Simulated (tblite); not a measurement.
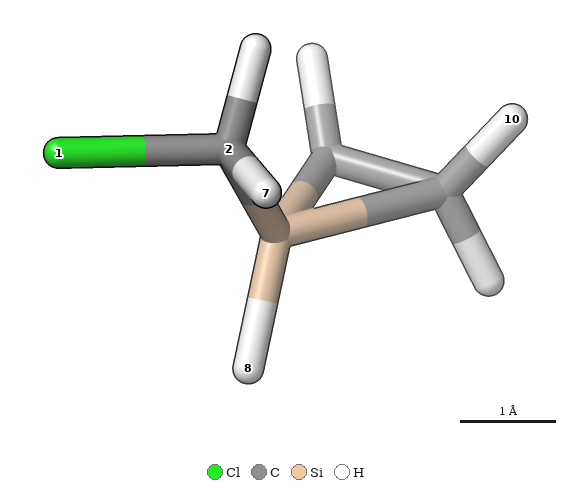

Fig. 1: The input geometry (stick view, seen at a tilt; atoms are numbered from 1 in the order of the input). Bond lengths as drawn: C–C 1.47 Å, C–Cl 1.80 Å, C–H 1.08 to 1.09 Å, C–Si 1.83 to 1.99 Å and H–Si 1.45 Å.

## Run report: C₃H₆ClSi, polarizability calculation

System: C₃H₆ClSi, multiplicity 2.
Method: GFN1-xTB, R-SCC, ddPCM solvent (tblite 0.8.0).

The geometry comes from this level: GFN2-xTB.

Input (script.py)
```python
import json
import numpy as np
from tblite.interface import Calculator
from tblite.library import ffi
from tblite.interface import symbols_to_numbers

geometry = """
Cl     0.208820    -0.420730     3.078920
C      0.907660    -0.195860     1.439800
Si    -0.439000    -0.544130     0.126020
C     -1.345480     0.710670    -0.847890
C     -0.225710     0.253200    -1.679730
H      1.270150     0.829220     1.400440
H      1.763540    -0.866770     1.387600
H     -0.824640    -1.943390     0.140550
H     -1.415490     1.764580    -0.608440
H      0.513690     0.954240    -2.049470
H     -0.413520    -0.541030    -2.387790
"""
lines = [l.split() for l in geometry.strip().splitlines()]
symbols = [l[0] for l in lines]
numbers = np.array(symbols_to_numbers(symbols))
positions = np.array([l[1:4] for l in lines], float) / 0.5291772

def dipole(field):
    calc = Calculator("GFN1-xTB", numbers, positions, charge=0, uhf=1)
    calc.set("verbosity", 0)
    calc.set("accuracy", 0.01)
    calc.add("ddX-solvation", 4.81, "pcm")
    calc.add("electric-field", ffi.new("double[3]", list(field)))
    return calc.singlepoint()

F = 0.002  # field step, atomic units
wfn = dipole([0.0, 0.0, 0.0])
alpha = np.array([(dipole(F * v).get('dipole') - dipole(-F * v).get('dipole')) / (2 * F) for v in np.eye(3)])
print(f"E = {wfn.get('energy'):.8f} Eh")
print("polarizability tensor (bohr^3)")
for row in alpha:
    print("".join(f"{v:12.4f}" for v in row))
w = np.linalg.eigvalsh((alpha + alpha.T) / 2)
print("principal values", np.round(w, 3), " isotropic %.3f" % w.mean())
out = {k: np.asarray(wfn.get(k)).tolist() for k in ("energy", "gradient", "charges", "dipole", "orbital-energies", "orbital-occupations")}
out.update(symbols=symbols, positions=(positions * 0.529177210903).tolist(), alpha=alpha.tolist())
json.dump(out, open("results.json", "w"))
```

Run on 1 thread of Arm Neoverse V1, 24 GiB of memory available, shared host.

Run as:
```bash
python script.py
```

The program's output
```
E = -15.53845053 Eh
polarizability tensor (bohr^3)
     69.0170     -6.9635     -2.1605
     -6.9648     66.1659    -11.0792
     -2.1492    -11.0868    107.2139
principal values [ 58.381  73.997 110.019]  isotropic 80.799
```

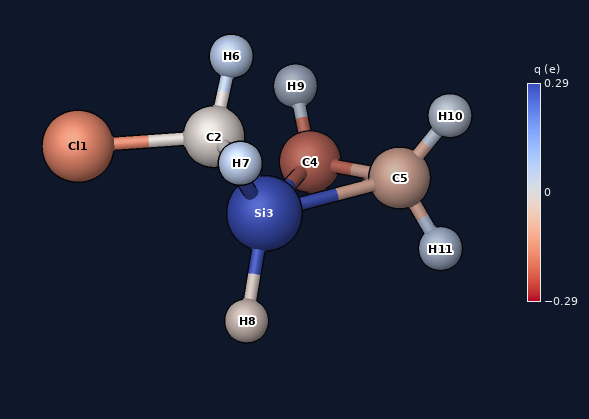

Fig. 2: Mulliken charges, as the colour of each atom (ball-and-stick view, seen at a tilt; atoms are numbered from 1 in the order of the input). By element: Cl −0.16, C −0.19 to −0.01, Si +0.27 and H −0.03 to +0.05 e.

Results in brief

| quantity | value |
| --- | --- |
| outcome | converged |
| total energy | −15.538451 hartree |
| basis functions | 42 |
| largest force | 1.412 eV/Å |
| dipole moment | 2.77 D |
| wall time | 3.6 s |
| peak memory | 0.11 GiB |
